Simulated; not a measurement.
# A YN/CaO heterostructure: alignment and tunnelling, part 3 of 6

Wanted: offsets, T(E) and decay with thickness for YN/CaO. The lead is YN rock salt(001) and the layer set into it CaO rock salt(001), on a common net of side 3.415 Å (-1.6 % and +0.0 % against typed lattice constants near PBE's). Layer spacings come from each crystal relaxed along the normal on that net, and the joins take the mean spacing. The first steps treat the bulk crystals alone. r2SCAN has lattice constants of its own, so the true strain differs.

r2SCAN DFT, plane waves, PAW files (the session's first sound run).

So far. Step 3 (Band edges, strain -0.0001, crystal CaO rock salt(001)): The searched edges give 4.16 eV, as on the mesh. Step 5 (Band edges, strain -0.0164, crystal YN rock salt(001)): The searched edges give 0.496 eV, as on the mesh.

## Step 6: T(E) of the stack, stack YN 8 / CaO 1, barrier thickness 2.43 Å

This step: r2SCAN DFT, plane waves, PAW files; ballistic transmission by layer matching, the first crystal as both leads.

System of this step: YN (8) / CaO (1). The cell holds 18 atoms: 8 N, 8 Y, 1 O and 1 Ca. Cell: a = 3.415 Å, b = 3.415 Å, c = 22.243 Å, α = 85.6°, β = 85.6°, γ = 90.0°. Regions: 0: YN, 16 atoms (8 N and 8 Y); 1: CaO, 2 atoms (1 O and 1 Ca). The structure's axis is c.

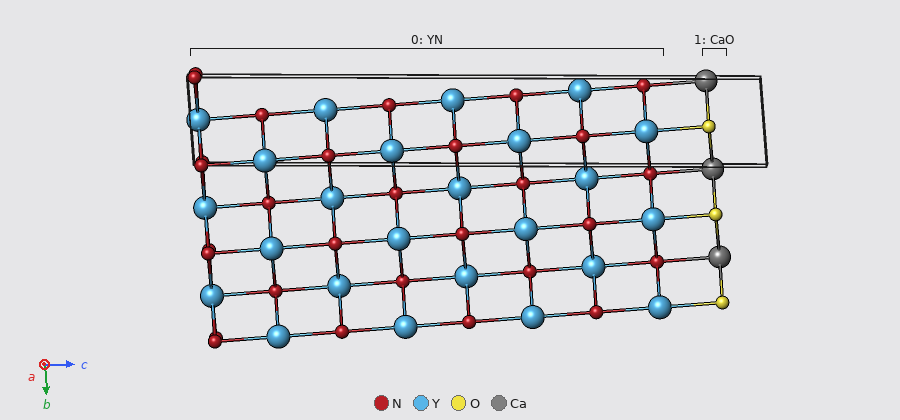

The cell of this step (nitrogen red, yttrium blue, oxygen yellow, calcium grey). 1×3×1 cells are drawn. Some periodic images of atoms are drawn too.

The layer is set into the first crystal, whose middle serves as both leads. T(E) is solved over a window about the lead's gap, at the wavevectors (0, 0) and (0.5, 0.5).

input.yaml

```yaml
crystal:
  lattice:
    - [3.415, 0.0, 0.0]
    - [0.0, 3.415, 0.0]
    - [1.7075, 1.7075, 22.11144667]
  atoms:
    - { symbol: "N", position: [0.0, 0.0, 0.0] }
    - { symbol: "Y", position: [0.5, 0.5, 0.0] }
    - { symbol: "N", position: [0.444250807, 0.444250807, 0.1114983859] }
    - { symbol: "Y", position: [-0.055749193, -0.055749193, 0.1114983859] }
    - { symbol: "N", position: [-0.1114983859, -0.1114983859, 0.2229967719] }
    - { symbol: "Y", position: [0.3885016141, 0.3885016141, 0.2229967719] }
    - { symbol: "N", position: [0.3327524211, 0.3327524211, 0.3344951578] }
    - { symbol: "Y", position: [-0.1672475789, -0.1672475789, 0.3344951578] }
    - { symbol: "N", position: [-0.2229967719, -0.2229967719, 0.4459935437] }
    - { symbol: "Y", position: [0.2770032281, 0.2770032281, 0.4459935437] }
    - { symbol: "N", position: [0.2212540352, 0.2212540352, 0.5574919296] }
    - { symbol: "Y", position: [-0.2787459648, -0.2787459648, 0.5574919296] }
    - { symbol: "N", position: [-0.3344951578, -0.3344951578, 0.6689903156] }
    - { symbol: "Y", position: [0.1655048422, 0.1655048422, 0.6689903156] }
    - { symbol: "N", position: [0.1097556493, 0.1097556493, 0.7804887015] }
    - { symbol: "Y", position: [-0.3902443507, -0.3902443507, 0.7804887015] }
    - { symbol: O, position: [-0.4451221754, -0.4451221754, 0.8902443507] }
    - { symbol: Ca, position: [0.0548778246, 0.0548778246, 0.8902443507] }
kpoints:
  mp_grid: { grid: [8, 8, 1] }
scf:
  occupations: { method: fermi_dirac, width: 0.02585 }
  max_iter: 120
hamiltonian:
  xc: r2scan
output:
  eigenvalues: true
  transmission:
    leads: [[6, 8]]
    kpoints: [[0.0, 0.0], [0.5, 0.5]]
    e_range: [-1.75, 2.25]
    de: 0.05
  write_potential: true
  write_density: true
  volumetric_format: npy
```

The run is started by

```
dft run input.yaml --threads 4 --pin off --max-ram 10240MiB --backend cpu --events-out ev --progress --plain --runs-dir out
```

Numbers of over 12 decimals in the logs are rounded to 6 here.

What it wrote:

```text
Warning: crystal.symmetry: narrowed to the stabiliser of the k-point mesh — unitary ops 16 → 4; excluded 12 operations that carry a point of the 8×8×1 mesh (shift [0, 0, 0]) off the mesh (the run samples exactly the mesh kpoints.mp_grid names, as under crystal.symmetry.detect: false, and its converged state has the mesh's symmetry, not the crystal's; ε∞, the Born charges and the force constants of a linear response (`dielectric:` by the response, `phonons.method: dfpt`) are averaged over those of the crystal's operations that the state keeps within a tolerance, where `mesh_tensors`, `unaveraged_element` or `gamma_mean_max_change_ev_ang2` stands beside them; [rest of the remark cut]
[...]
Crystal: 18 atoms, lattice volume = 257.869 Å³
Basis set: ecut = 500 eV, 6557 PW (Γ), exchange–correlation on 100×100×720 points (64 copies of the dense FFT grid, shifted against one another)
Bands: 90, of which v1, the nominal top of the filled ones, is band 72 counted from 1 (71 counted from 0)
Symmetry: 4 space group operations
k-points: 21 of 64
[...]
SCF iter   1: F=—  HF=-36381.097208 eV  |F-HF|=—  |Δ(HF+E_count)|=         —  Δρ=1.12e-2  dr2=4.89e-1  dr2_τ=8.09e-1  ethr=1.77e-3  ⟨swp⟩=7.3  Hψ=7548  notcnv=0  defer=59
[...]
SCF iter   9: F=-36381.619565 eV  HF=-36381.619565 eV  |F-HF|=6.26e-10  |Δ(HF+E_count)|=   2.27e-8  Δρ=2.05e-6  dr2=1.07e-8  dr2_τ=1.74e-9  ethr=6.94e-11  ⟨swp⟩=2.2  Hψ=3634  notcnv=0
SCF 1 converged in 9 iterations: F = -36381.619565 eV  dr2 = 1.07e-8
[...]
transmission: 8 of 66 steps passed
transmission: 16 of 66 steps passed
[...]
transmission: 66 of 66 steps passed
SCF converged after 9 iterations
Free energy (F): -36381.619565 eV
[...]
Internal energy: -36381.619565 eV  (E = F + TS)
E sigma→0 (E₀):  -36381.619565 eV
Entropy (-TS):   -0.000000 eV (-0.000 meV/atom)
Fermi energy:    12.101047 eV
[...]
--- Band table (eV; the first three rows and the last of 21) ---
  k-point 0: bands = [... 68 lower, 11.6415, 11.6417, 11.7815, 11.7816, 12.4118, 12.5407, 12.8677, 13.1156, ... 14 higher]
  k-point 1: bands = [... 68 lower, 11.1805, 11.2222, 11.3320, 11.4089, 13.2495, 13.3460, 13.6108, 13.8123, ... 14 higher]
  k-point 2: bands = [... 68 lower, 10.4356, 10.5000, 10.5029, 10.9654, 14.7511, 14.8281, 15.0423, 15.2147, ... 14 higher]
  k-point 20: bands = [... 68 lower, 11.0977, 11.2135, 11.2864, 11.3411, 12.4337, 12.6555, 12.9496, 13.4116, ... 14 higher]
--- Transmission ---
  basis      : 121 plane waves across, 33 finite elements along
  points     : 2, as listed
  energies   : 81 from -1.750000 to 2.250000 eV about the Fermi level, 0.050000 eV apart; the leads are filled to 0.000000 eV, and channels, transmission and decay are at 0.000000 eV
  crystal 0  : N1Y1, at the sites [6, 8], period 2.4654 Å, over 19.72 Å; its Hamiltonian steps by up to 2.3 meV
    offset         : up to 0.0000 Å between an atom of the period and one for which it stands
    channels       : 0.000000e0 a spin
    conductance    : none, the energies end too early or step too widely for 300 K: set another output.transmission.e_range or a lower de, or, where they end at an eighth of basis.ecutwfc, a higher one
    slowest decay  : 0.0773 /Å at (0.5000, 0.5000)
  junction   : crystal 0 to crystal 0, 8.82 to 28.46 Å
    transmission   : 0.000000e0 a spin
[...]
```

The job ended after 30 s (4 threads of Arm Neoverse V2, shared host; peak memory 1.7 GiB; 1.9 min of CPU time).

Numbers from this step:

| Property | Result |
| --- | --- |
| free energy | -36381.6196 eV |
| Fermi energy | 12.10 eV |
| potential step in the lower lead | 2.3 meV |
| slowest decay in the lead, at its filling level | 0.0773 Å⁻¹ |

One spin. Table of transmission, mean over the listed wavevectors by energy, zero at the Fermi level:

```
energy (eV)  transmission, mean over the listed wavevectors
    -1.7500                                            1.01
    -1.5000                                            1.24
    -1.2500                                            1.37
    -1.0500                                            1.42
    -1.0000                                            1.42
    -0.7500                                           0.734
    -0.5000                                           0.771
    -0.2500                                               0
     0.0000                                               0
     0.2500                                           0.209
     0.5000                                           0.565
     0.7500                                           0.690
     1.0000                                           0.755
     1.2500                                           0.793
     1.5000                                           0.819
     1.7500                                           0.837
     2.0000                                           0.849
     2.2500                                           0.853
```

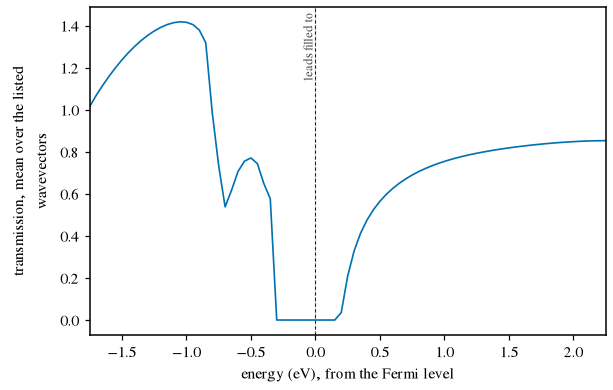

Transmission, mean over the listed wavevectors against energy.

Lower lead, k parallel (0, 0); values up to 1.5 1/Å, a degenerate pair printed once or twice; energies at which all values exceed this have no row. The Im kz of the slowest decaying states by energy, zero at the Fermi level:

```
energy (eV)  decay 1 (Å⁻¹)  decay 2 (Å⁻¹)  decay 3 (Å⁻¹)  decay 4 (Å⁻¹)
     -1.500          0.222          0.601          0.601          0.745
     -1.000          0.303          0.385          0.385          0.634
     -0.500          0.353          0.387          0.387          0.495
      0.000          0.124          0.261          0.261          0.290
      0.500          0.172          0.345          0.345          0.415
      1.000          0.197          0.365          0.434          0.747
      1.500          0.210          0.355          0.355          0.448
      2.000          0.213          0.323          0.323          0.458
```

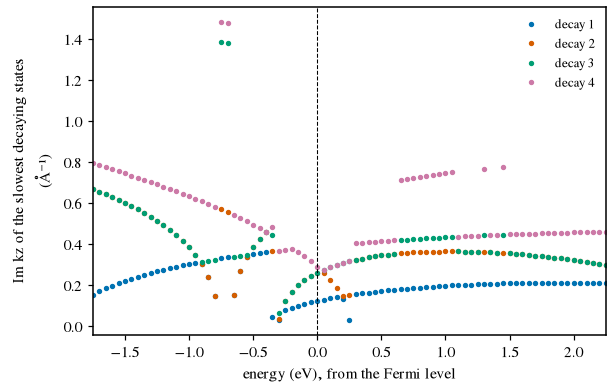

Im kz of the slowest decaying states against energy.

Lower lead, k parallel (0, 0). The Re kz of states that move upwards by energy, zero at the Fermi level:

```
energy (eV)  channel 1 (Å⁻¹)  channel 2 (Å⁻¹)  channel 3 (Å⁻¹)  channel 4 = channel 5 (Å⁻¹)
     -1.500           -0.263                -                -                            -
     -1.000           -0.179                -                -                            -
     -0.500           -0.282           -0.281          -0.0684                            -
      0.000                -                -                -                            -
      0.500           -0.985                -                -                            -
      1.000           -0.764                -                -                            -
      1.500           -0.604                -                -                            -
      2.000           -0.463                -                -                            -
```

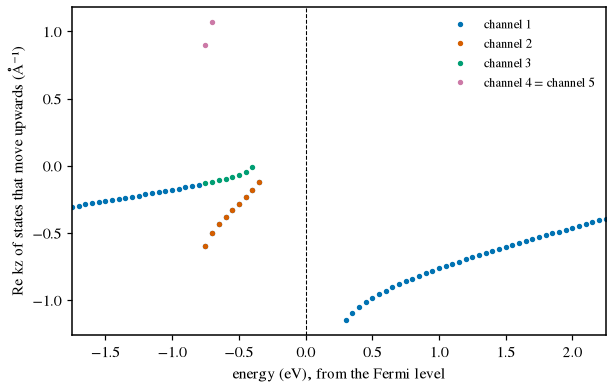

Re kz of states that move upwards, plotted against energy.

Lower lead, k parallel (0.5, 0.5); values up to 1.5 1/Å, a degenerate pair printed once or twice; energies at which all values exceed this have no row. Im kz of the slowest decaying states against energy, zero at the Fermi level:

```
energy (eV)  decay 1 (Å⁻¹)  decay 2 (Å⁻¹)  decay 3 (Å⁻¹)  decay 4 (Å⁻¹)
     -1.500          0.502          0.502              -              -
     -1.000          0.692          0.692              -              -
     -0.500         0.0840         0.0840          0.147          0.147
      0.000         0.0773         0.0773          0.226          0.838
      0.500          0.270          0.876          0.876              -
      1.000          0.299          0.902              -              -
      1.500          0.318          0.921              -              -
      2.000          0.330          0.933              -              -
```

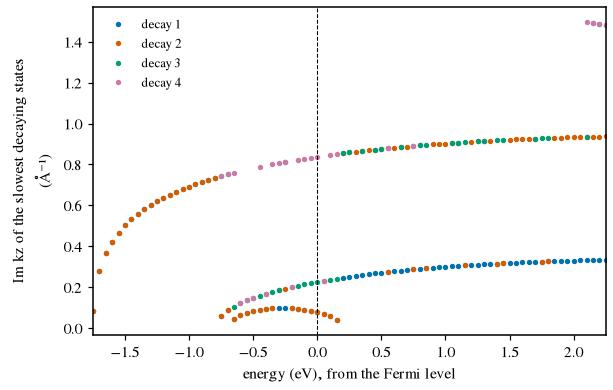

Im kz of the slowest decaying states against energy.

Lower lead, k parallel (0.5, 0.5). The Re kz of states that move upwards by energy, zero at the Fermi level:

```
energy (eV)  channel 1 (Å⁻¹)  channel 2 (Å⁻¹)  channel 3 (Å⁻¹)  channel 4 (Å⁻¹)
    -1.7500           -0.604           -0.327            0.670            0.948
    -1.5000           -0.384           -0.267            0.890             1.01
    -1.2500           -0.260           -0.205             1.01             1.07
    -1.0000           -0.161           -0.132             1.11             1.14
    -0.7500          -0.0596             1.21                -                -
    -0.5000                -                -                -                -
    -0.2500                -                -                -                -
     0.0000                -                -                -                -
     0.2500            -1.23           0.0475                -                -
     0.5000            -1.15            0.119                -                -
     0.7500            -1.10            0.172                -                -
     1.0000            -1.06            0.218                -                -
     1.2500            -1.01            0.260                -                -
     1.5000           -0.974            0.300                -                -
     1.7500           -0.936            0.338                -                -
     2.0000           -0.899            0.375                -                -
     2.2500           -0.864            0.410                -                -
```

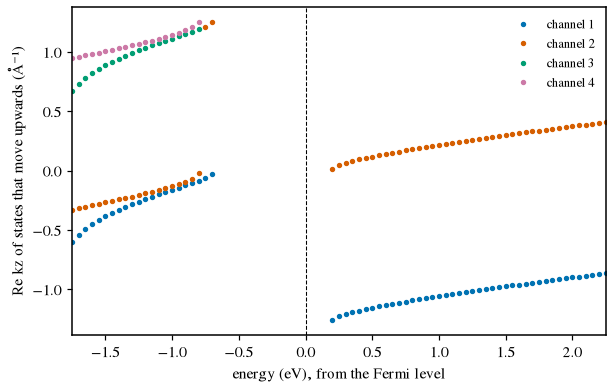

Re kz of states that move upwards against energy.

At the listed wavevectors the lead's channels close after -0.35 eV and open again at +0.20 eV (grid energies). At +0.40 eV, 0.2 eV over the upper of these grid energies, the mean transmission is 0.48, and at -0.55 eV it is 0.76. In the worse lead the potential repeats within 2.3 meV, which the program lets pass.

## Step 7: Transmission through the layer, stack YN 8 / CaO 2, barrier thickness 4.82 Å

System of this step: YN (8) / CaO (2). The cell holds 20 atoms: 8 N, 8 Y, 2 O and 2 Ca. Cell: a = 3.415 Å, b = 3.415 Å, c = 24.500 Å, α = 90.0°, β = 90.0°, γ = 90.0°. Regions: 0: YN, 16 atoms (8 N and 8 Y); 1: CaO, 4 atoms (2 O and 2 Ca). The structure's axis is c.

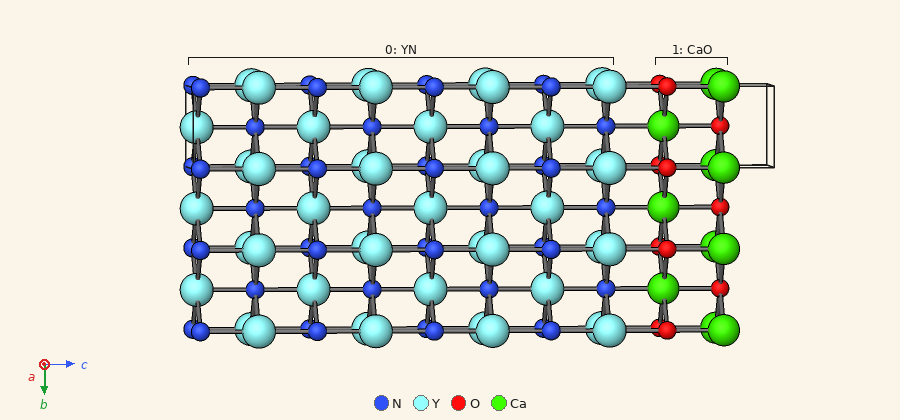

The cell of this step (nitrogen blue, yttrium teal, oxygen red, calcium green). 1×3×1 cells are drawn. Some periodic images of atoms are drawn too.

A thicker layer on the same net, with the same lead.

input.yaml

```yaml
crystal:
  lattice:
    - [3.415, 0.0, 0.0]
    - [0.0, 3.415, 0.0]
    - [0.0, 0.0, 24.4997684265]
  atoms:
    - { symbol: "N", position: [0.0, 0.0, 0.0] }
    - { symbol: "Y", position: [0.5, 0.5, 0.0] }
    - { symbol: "N", position: [0.5, 0.5, 0.1006291395] }
    - { symbol: "Y", position: [0.0, 0.0, 0.1006291395] }
    - { symbol: "N", position: [0.0, 0.0, 0.201258279] }
    - { symbol: "Y", position: [0.5, 0.5, 0.201258279] }
    - { symbol: "N", position: [0.5, 0.5, 0.3018874184] }
    - { symbol: "Y", position: [0.0, 0.0, 0.3018874184] }
    - { symbol: "N", position: [0.0, 0.0, 0.4025165579] }
    - { symbol: "Y", position: [0.5, 0.5, 0.4025165579] }
    - { symbol: "N", position: [0.5, 0.5, 0.5031456974] }
    - { symbol: "Y", position: [0.0, 0.0, 0.5031456974] }
    - { symbol: "N", position: [0.0, 0.0, 0.6037748369] }
    - { symbol: "Y", position: [0.5, 0.5, 0.6037748369] }
    - { symbol: "N", position: [0.5, 0.5, 0.7044039764] }
    - { symbol: "Y", position: [0.0, 0.0, 0.7044039764] }
    - { symbol: O, position: [0.0, 0.0, 0.8034602671] }
    - { symbol: Ca, position: [0.5, 0.5, 0.8034602671] }
    - { symbol: O, position: [0.5, 0.5, 0.9009437092] }
    - { symbol: Ca, position: [0.0, 0.0, 0.9009437092] }
kpoints:
  mp_grid: { grid: [8, 8, 1] }
scf:
  occupations: { method: fermi_dirac, width: 0.02585 }
  max_iter: 120
hamiltonian:
  xc: r2scan
output:
  eigenvalues: true
  transmission:
    leads: [[6, 8]]
    kpoints: [[0.0, 0.0], [0.5, 0.5]]
    e_range: [-1.75, 2.25]
    de: 0.05
  write_potential: true
  write_density: true
  volumetric_format: npy
  elf: true
```

What it wrote:

```text
[...]
Crystal: 20 atoms, lattice volume = 285.722 Å³
Basis set: ecut = 500 eV, 7249 PW (Γ), exchange–correlation on 100×100×720 points (64 copies of the dense FFT grid, shifted against one another)
Bands: 100, of which v1, the nominal top of the filled ones, is band 80 counted from 1 (79 counted from 0)
Symmetry: 16 space group operations
[...]
k-points: 15 of 64
[...]
SCF iter   1: F=—  HF=-38775.132092 eV  |F-HF|=—  |Δ(HF+E_count)|=         —  Δρ=1.12e-2  dr2=5.57e-1  dr2_τ=8.71e-1  ethr=1.77e-3  ⟨swp⟩=9.7  Hψ=6770  notcnv=0  defer=42
[...]
SCF iter   9: F=-38775.721257 eV  HF=-38775.721257 eV  |F-HF|=7.86e-9  |Δ(HF+E_count)|=   5.29e-8  Δρ=2.81e-6  dr2=2.37e-8  dr2_τ=3.71e-9  ethr=6.25e-11  ⟨swp⟩=14.3  Hψ=5743  notcnv=0
SCF 1 converged in 9 iterations: F = -38775.721257 eV  dr2 = 2.37e-8
[...]
transmission: 8 of 76 steps passed
transmission: 16 of 76 steps passed
[...]
transmission: 76 of 76 steps passed
SCF converged after 9 iterations
Free energy (F): -38775.721257 eV
[...]
Internal energy: -38775.721257 eV  (E = F + TS)
E sigma→0 (E₀):  -38775.721257 eV
Entropy (-TS):   -0.000000 eV (-0.000 meV/atom)
Fermi energy:    11.854940 eV
[...]
--- Band table (eV; the first three rows and the last of 15) ---
  k-point 0: bands = [... 76 lower, 11.4276, 11.4276, 11.5274, 11.5274, 12.1655, 12.3282, 12.5725, 12.9534, ... 16 higher]
  k-point 1: bands = [... 76 lower, 10.9224, 11.0030, 11.0792, 11.1189, 13.0043, 13.1304, 13.3194, 13.6436, ... 16 higher]
  k-point 2: bands = [... 76 lower, 10.2075, 10.2499, 10.2830, 10.6986, 14.5067, 14.6112, 14.7558, 15.0323, ... 16 higher]
  k-point 14: bands = [... 76 lower, 10.9507, 10.9507, 11.0618, 11.0618, 12.2574, 12.2574, 13.0233, 13.0233, ... 16 higher]
--- Transmission ---
  basis      : 121 plane waves across, 38 finite elements along
  points     : 2, as listed
[...]
channels       : 0.000000e0 a spin
[...]
slowest decay  : 0.0783 /Å at (0.5000, 0.5000)
  junction   : crystal 0 to crystal 0, 8.82 to 30.85 Å
    transmission   : 0.000000e0 a spin
[...]
```

Elapsed: 28 s, on 4 threads; peak memory 1.7 GiB; 1.8 min of CPU time.

This step gave:

| Item | Value |
| --- | --- |
| free energy | -38775.7213 eV |
| Fermi energy | 11.85 eV |
| potential step in the lower lead | 2.2 meV |

One spin. The transmission, mean over the listed wavevectors by energy, zero at the Fermi level:

```
energy (eV)  transmission, mean over the listed wavevectors
     -1.600                                           0.271
     -1.400                                           0.292
     -1.250                                           0.298
     -1.200                                           0.298
     -1.000                                           0.277
     -0.800                                           0.180
     -0.600                                          0.0691
     -0.400                                          0.0371
     -0.200                                               0
      0.000                                               0
      0.200                                          5.3e-4
      0.400                                          0.0845
      0.600                                           0.137
      0.800                                           0.179
      1.000                                           0.216
      1.200                                           0.253
      1.400                                           0.292
      1.600                                           0.334
      1.800                                           0.383
      2.000                                           0.441
      2.200                                           0.514
```

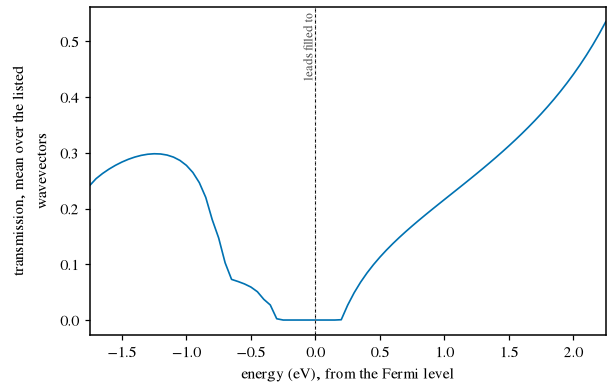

Transmission, mean over the listed wavevectors, plotted against energy.

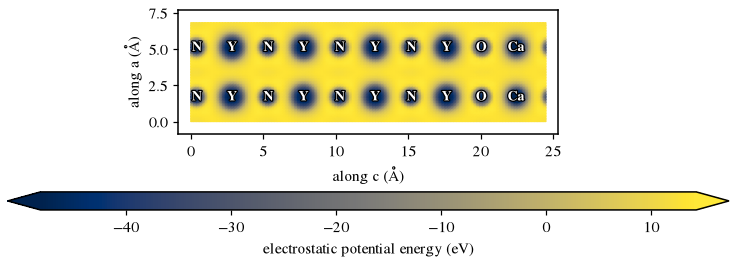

Electrostatic potential energy in the ca plane at fractional y = 0.000, with atoms of N and Y and O and Ca within 0.2 Å of it. With pseudopotentials it is smooth inside the atoms' cores, unlike the true potential. The map starts off the cell's origin, so that atoms lie inside it.

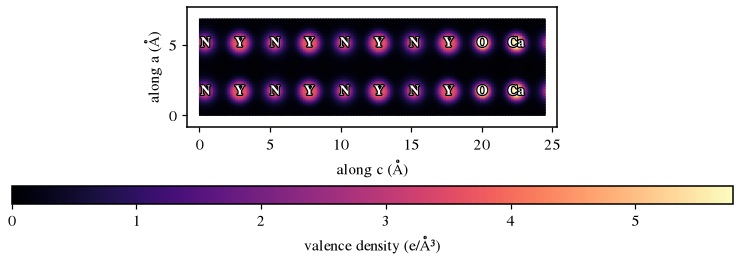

Valence density in the ca plane at fractional y = 0.000, with atoms of N and Y and O and Ca within 0.2 Å of it. It is the smooth field of the valence electrons, not physical close to the nuclei. The map starts off the cell's origin, so that atoms lie inside it.

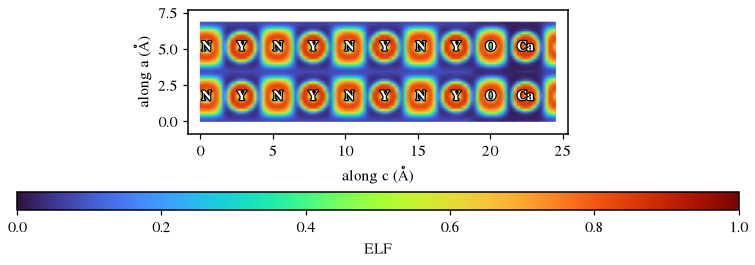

ELF in the ca plane at fractional y = 0.000, with atoms of N and Y and O and Ca within 0.2 Å of it. It is the smooth field of the valence electrons, not physical close to the nuclei. The map starts off the cell's origin, so that atoms lie inside it.

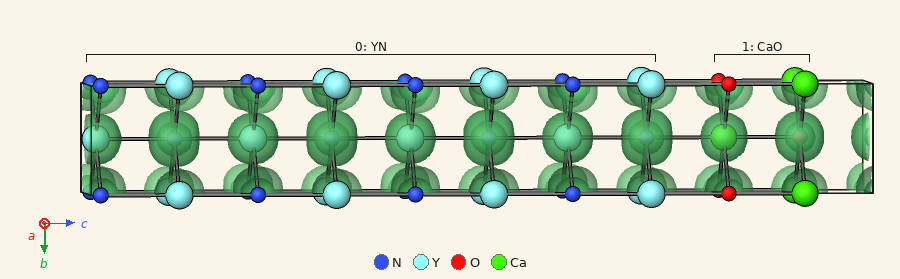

Surface of ELF = 0.79.

At the listed wavevectors the lead's channels close after -0.30 eV and open again at +0.20 eV (grid energies). At +0.40 eV, 0.2 eV over the upper of these grid energies, the mean transmission is 0.085, and at -0.50 eV it is 0.059. In the worse lead the potential repeats within 2.2 meV, which the program lets pass.

[end of part 3 of 6]

[Logs are printed without paths, hosts, clocks, repeated set-up lines and the standing remarks that a program may print on its own settings, such as how far it seeks lower states.]

[Hosts, paths, dates, database ids (printed as entryN), source tags and the programs' standing remarks are cut or masked in the printed files.]
